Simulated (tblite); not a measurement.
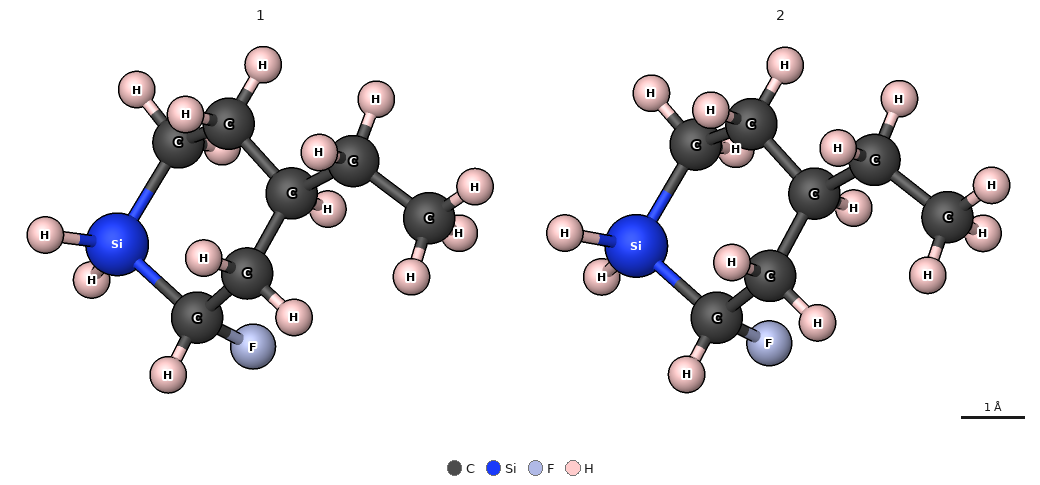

Two geometries of C7H15FSi, drawn at one scale. One is the start of a relaxation, the other its converged end. Style: ball-and-stick. Shown at a tilt.

Theory: tblite 0.8.0, GFN2-xTB geometry optimisation, gas phase. 

Q: Which geometry has the lower energy?

A: Structure 1 is the relaxed one. The largest moves after the best rigid fit, 0.17 Å, are those of H atoms. By element the largest moves are H 0.17 Å, F 0.11 Å, C 0.10 Å, Si 0.05 Å. Some distances before and after: C–Si 1.868 → 1.918 Å, C–F 1.359 → 1.396 Å, H–Si 1.500 → 1.468 Å, H–Si 1.486 → 1.462 Å. Among the angles between lasting bonds that change: C–Si–H 113.5° → 109.6°, H–Si–H 108.9° → 111.9°, C–C–H 110.8° → 108.0°. After 71 geometry steps the energy has fallen by 14.8 kJ/mol. Cost: 0.58 s on 1 thread of INTEL(R) XEON(R) PLATINUM 8581C CPU @ 2.10GHz (shared host).

Hardware: one thread of Intel Xeon Platinum 8581C. The machine was shared with other jobs.
